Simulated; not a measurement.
Consider SrCaH2Br2 (built on the sites of a database entry of CaHBr), space group P4mm.

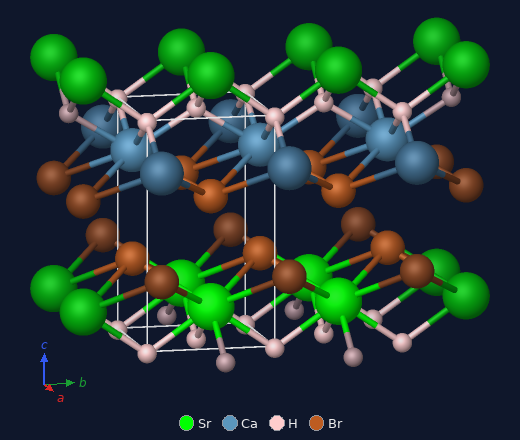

The structure (strontium green, calcium blue, hydrogen pink, bromine orange). 1×2×1 cells are drawn. Some periodic images of atoms are drawn too.

Symmetry: P4mm, No. 99, tetragonal system. The conventional cell has a = 4.027 Å, b = 4.027 Å, c = 7.227 Å, α = 90.00°, β = 90.00°, γ = 90.00°. Nearest to Sr lie 4 H at 2.44 Å and 6 Br at 3.10 to 3.77 Å. Nearest to Ca lie 4 H at 2.36 Å and 6 Br at 3.07 to 3.84 Å and 4 Sr at 3.87 Å. H has 2 Ca at 2.36 Å and 2 Sr at 2.44 Å nearest. Br has 4 Ca at 3.07 Å and 4 H at 3.12 Å and 2 Sr at 3.46 to 3.77 Å nearest. Br has 4 Sr at 3.10 Å and 4 H at 3.29 Å and 2 Ca at 3.39 to 3.84 Å nearest. Farther neighbours and most contacts between anions are not listed.

```xyz
6
Lattice="4.0268 0.0000 0.0000 0.0000 4.0268 0.0000 0.0000 0.0000 7.2272" Properties=species:S:1:pos:R:3 pbc="T T T"
Sr    0.0000    2.0134    1.3216
Ca    2.0134    0.0000    5.9340
H     0.0000    0.0000   -0.0620
H     2.0134    2.0134   -0.0620
Br    0.0000    2.0134    4.7802
Br    2.0134    0.0000    2.5428
```

Method: DFT PBEsol, scalar-relativistic, plane waves, PAW. Settings: cutoff 420 eV, 6×6×4 k-mesh, fixed occupations. The starting cell was built on a prototype and not taken from a measurement, so the phase need not exist.

What does the calculation give for the Born charge (rows field, columns displacement)?

Neutrality makes the Born charges add up to zero. Symmetry leaves 5 kinds of site among the 6 atoms, and equivalent atoms share their principal values. Mean Born charge (rows field, columns displacement): Sr1 2.23, Ca2 2.34, H3 -0.97, Br5 -1.35, Br6 -1.28 e.

Born charge (rows field, columns displacement) (e), principal values of the symmetric part by kind of site:

```
atom  atoms with these values    low  middle   high   mean
 Sr1                        1   2.21    2.21   2.27   2.23
 Ca2                        1   2.21    2.40   2.40   2.34
  H3                        2  -1.00   -0.96  -0.95  -0.97
 Br5                        1  -1.38   -1.38  -1.29  -1.35
 Br6                        1  -1.29   -1.29  -1.27  -1.28
```

In full for H3:

```
-1.00  0.00  0.00
 0.00 -0.95  0.00
 0.00  0.00 -0.96
```

Measured cost: 41 s on 8 threads of Arm Neoverse V2, shared host (DFPT phonons, PBEsol, SrCaH2Br2, 6 atoms, k-mesh 6×6×4, cutoff 420 eV).

[Logs are printed without paths, hosts, clocks, repeated set-up lines and the standing remarks that a program may print on its own settings, such as how far it seeks lower states.]

[Hosts, paths, dates, database ids (printed as entryN), source tags and the programs' standing remarks are cut or masked in the printed files.]
